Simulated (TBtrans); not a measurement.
# Conductance against thickness: layers of MgO(001) between Pt(100) leads

Runs of layers of MgO(001) between Pt(100) leads, by PBE in SIESTA and TBtrans, SZP basis; each point is a run of its own. The atoms stand where they were built, without relaxation. Spin–orbit coupling is left out. Both spins are treated alike. The vertical scale is logarithmic.

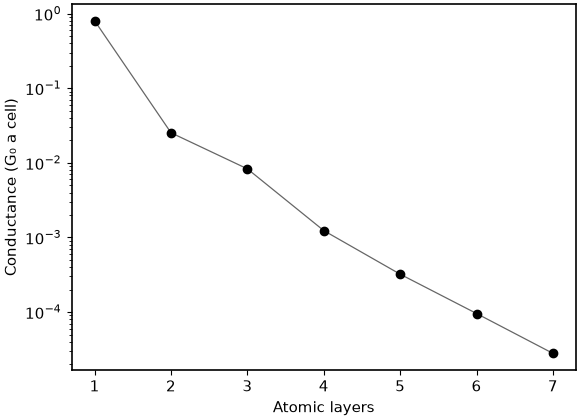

With one layer the conductance is 0.802 G₀ a cell, with seven it is 2.80 × 10⁻⁵.

Unless a measurement is named, the values are calculated.

Wall times in the study that this comes from, which may hold more runs than are used here (TBtrans, transmission, PBE, k-mesh 10×10×2, basis SZP, transverse mesh 18×18), all on 4 MPI ranks of Arm Neoverse V1, shared host:

| formula | atoms | wall time |
| --- | --- | --- |
| MgPt13O | 15 | 39 s |
| MgPt6O | 16 | 40 s |
| Mg3Pt13O3 | 19 | 40 s |
| MgPt3O | 20 | 41 s |
| Mg5Pt13O5 | 23 | 42 s |
| MgPt2O | 24 | 43 s |
| Mg7Pt13O7 | 27 | 45 s |

Each time is that of one step. Some steps read the files of earlier runs, which need not all be listed here.
